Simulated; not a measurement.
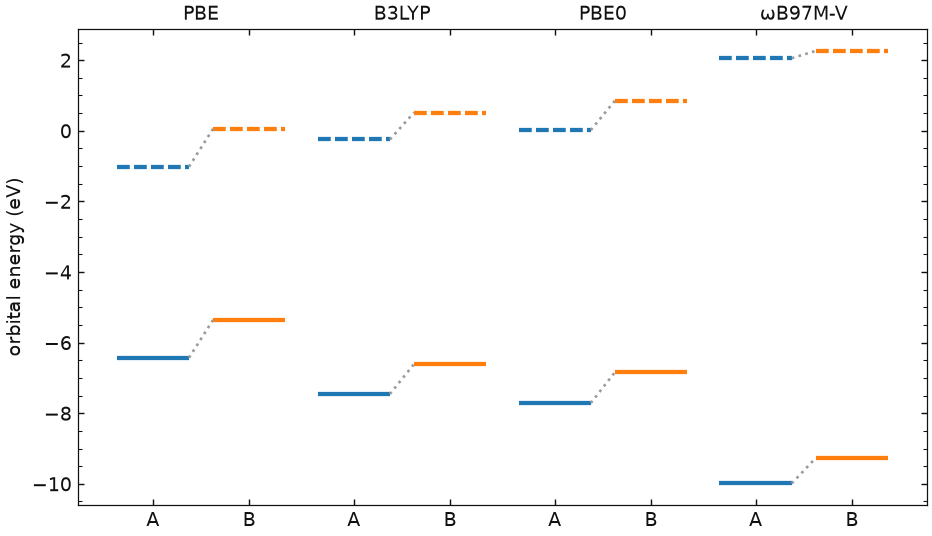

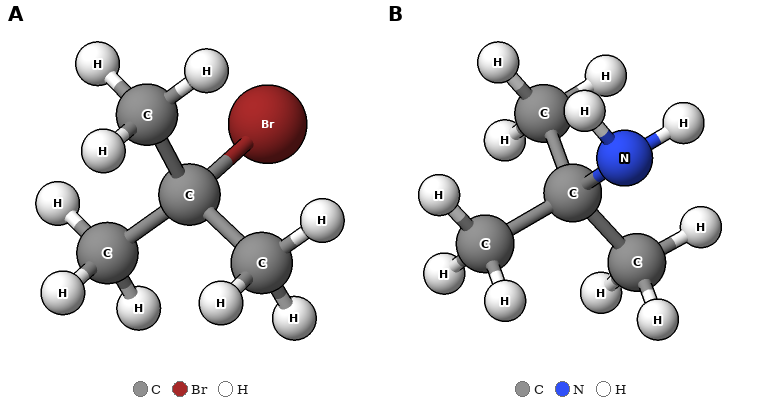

One change: A, C₄H₉Br (SMILES CC(C)(C)Br), becomes B, C₄H₁₁N (SMILES CC(C)(C)N). Br on C is replaced by NH₂. HOMO (solid) and LUMO (dashed) computed in def2-TZVPP at PBE0-D4/def2-TZVP geometries, both minima by their frequencies, gas phase. Empty levels above zero depend strongly on the basis.

What does the change do to HOMO and LUMO?

Answer. PBE: the HOMO rises by 1.07 eV, the LUMO rises by 1.08 eV, and the separation goes from 5.41 to 5.41 eV. B3LYP: the HOMO rises by 0.85 eV, the LUMO rises by 0.76 eV, and the separation goes from 7.21 to 7.12 eV. PBE0: the HOMO rises by 0.87 eV, the LUMO rises by 0.84 eV, and the separation goes from 7.73 to 7.69 eV. ωB97M-V: the HOMO rises by 0.72 eV, the LUMO rises by 0.21 eV, and the separation goes from 12.04 to 11.53 eV.

Do the functionals agree on the effect?

Answer. They agree on the direction for both levels; the HOMO shift lies between 0.72 and 1.07 eV and the LUMO shift between 0.21 and 1.08 eV, while the separations themselves differ by up to 6.6 eV between functionals.
